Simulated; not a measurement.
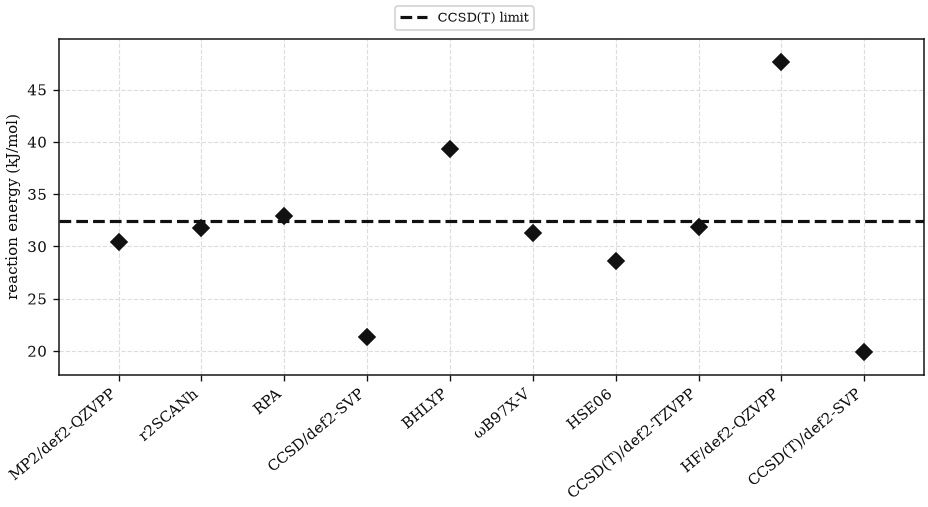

Electronic reaction energy of BSiNH₅OCl (NB(Cl)O[SiH3]) + CH₆N₂S (NC(N)S) → CH₈N₂SSi (NC(S)N[SiH3]) + BNH₃OCl (NB(O)Cl) (SMILES in brackets) at several levels (functionals in def2-TZVPP unless a basis is named), isolated molecules at PBE0-D4 triple-zeta geometries, minima by their frequencies, no zero-point or thermal terms. The line is frozen-core CCSD(T) at the basis limit (MP2 extrapolated from triple and quadruple zeta, plus CCSD(T) less MP2 in a smaller set). RPA holds a correlation term that converges slowly with the basis, so part of the distance to the limit is basis error. No dispersion term is added to r2SCANh, BHLYP and HSE06. The distance of MP2/def2-QZVPP, CCSD/def2-SVP, CCSD(T)/def2-TZVPP and CCSD(T)/def2-SVP to the limit includes basis error.

> Which level comes closest to the line (CCSD(T) limit), and which misses most?

Closest RPA (32.9 kJ/mol), against 32.5 kJ/mol; farthest HF/def2-QZVPP (47.7 kJ/mol).

> Give the values.

| level | kJ/mol | less CCSD(T) limit |
| --- | --- | --- |
| MP2/def2-QZVPP | 30.4 | −2.1 |
| r2SCANh | 31.7 | −0.7 |
| RPA | 32.9 | 0.4 |
| CCSD/def2-SVP | 21.4 | −11.1 |
| BHLYP | 39.3 | 6.8 |
| ωB97X-V | 31.3 | −1.1 |
| HSE06 | 28.6 | −3.9 |
| CCSD(T)/def2-TZVPP | 31.9 | −0.6 |
| HF/def2-QZVPP | 47.7 | 15.2 |
| CCSD(T)/def2-SVP | 19.9 | −12.5 |
| CCSD(T) limit | 32.5 | 0.0 |

Known limits of this run: one conformer of each flexible molecule.
